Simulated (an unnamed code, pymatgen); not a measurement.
**CdH₂S₂: diffraction from a script**

Wanted: positions, intensities and indices of the lines of CdH2S2. A made-up structure: cell and coordinates come from a PBEsol relaxation of a made-up starting structure.

Library: pymatgen 2026.9.24; kinematic powder X-ray diffraction, neutral independent atoms without anomalous dispersion, Lorentz-polarisation factor of an unpolarised beam without monochromator.

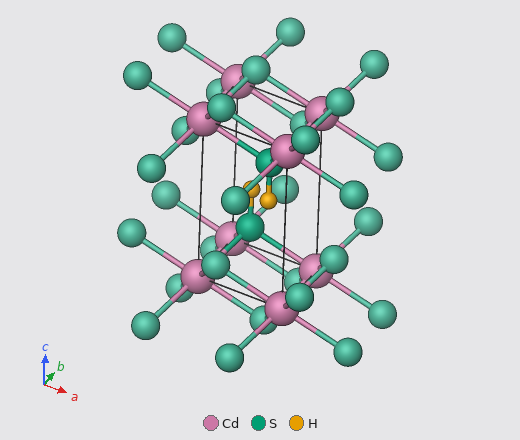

The cell (cadmium pink, sulfur teal, hydrogen yellow).

## Run 1: Cu Kα (mean) X-rays, λ = 1.54184 Å

File run.py:

```python
from pymatgen.analysis.diffraction.xrd import XRDCalculator
from pymatgen.core import Lattice, Structure

s = Structure.from_spacegroup(
    "P-3m1", Lattice.hexagonal(4.12541, 5.65271),
    ["Cd", "S", "H"],
    [[0, 0, 0],
     [1/3, 2/3, 0.22074],
     [1/3, 2/3, 0.46173]], tol=1e-3)
print(s.composition.formula, "|", len(s), "sites | density %.3f g/cm^3" % s.density)
calc = XRDCalculator(wavelength="CuKa", debye_waller_factors={"Cd": 0.22, "S": 0.26, "H": 0.41})
pat = calc.get_pattern(s, two_theta_range=(10, 70))
print("2theta      d       I   hkl x multiplicity")
for tt, d, i, hkls in zip(pat.x, pat.d_hkls, pat.y, pat.hkls):
    if i >= 0.1:
        print("%7.3f %7.4f %7.2f  " % (tt, d, i) + " ".join("(" + " ".join(map(str, h["hkl"])) + ")x%d" % h["multiplicity"] for h in hkls))
```

```console
$ python run.py
```

```text
Cd1 H2 S2 | 5 sites | density 3.559 g/cm^3
2theta      d       I   hkl x multiplicity
 15.677  5.6527   76.54  (0 0 0 1)x2
 24.923  3.5727   30.50  (1 0 -1 0)x6
 29.579  3.0201  100.00  (1 0 -1 1)x12
 31.657  2.8264    2.72  (0 0 0 2)x2
 40.705  2.2166   55.45  (1 0 -1 2)x12
 43.893  2.0627   34.36  (2 -1 -1 0)x6
 46.887  1.9377   26.56  (2 -1 -1 1)x12
 48.302  1.8842    1.69  (0 0 0 3)x2
 51.133  1.7864    4.47  (2 0 -2 0)x6
 53.821  1.7033   16.60  (2 0 -2 1)x12
 55.104  1.6667   19.94  (1 0 -1 3)x12
 55.122  1.6662    3.49  (2 -1 -1 2)x12
 61.399  1.5100   15.10  (2 0 -2 2)x12
 66.121  1.4132    2.49  (0 0 0 4)x2
 67.304  1.3912    3.56  (2 -1 -1 3)x12
 69.626  1.3504    3.34  (3 -1 -2 0)x12
```

Time and hardware: 2 s on 4 threads of Arm Neoverse N1, with other jobs on the host, peak memory 0.16 GiB.

16 lines are printed; the strongest is 011 at 29.58° (d = 3.020 Å).

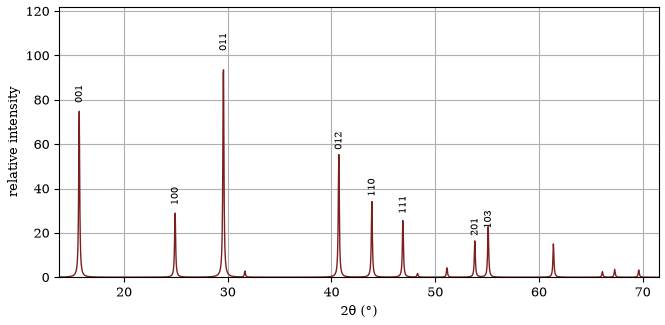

**Reading.** The cell of run 1 is trigonal, P-3m1. In the true structure no condition holds for general hkl: the lattice is primitive. The space group sets no further condition on zones or rows. Absences alone leave P3, P-3, P312, P321, P3m1, P31m, P-31m, P-3m1, P6, P-6, P6/m, P622, P6mm, P-6m2, P-62m and P6/mmm; intensities must choose among them. pymatgen writes hexagonal indices with four numbers and prints one member of each family of equal d, which need not be the member that the centring allows; its multiplicities count absent members too.

[Logs are printed without paths, hosts, clocks, repeated set-up lines and the standing remarks that a program may print on its own settings, such as how far it seeks lower states.]

[A formula made up here can match a known compound.]
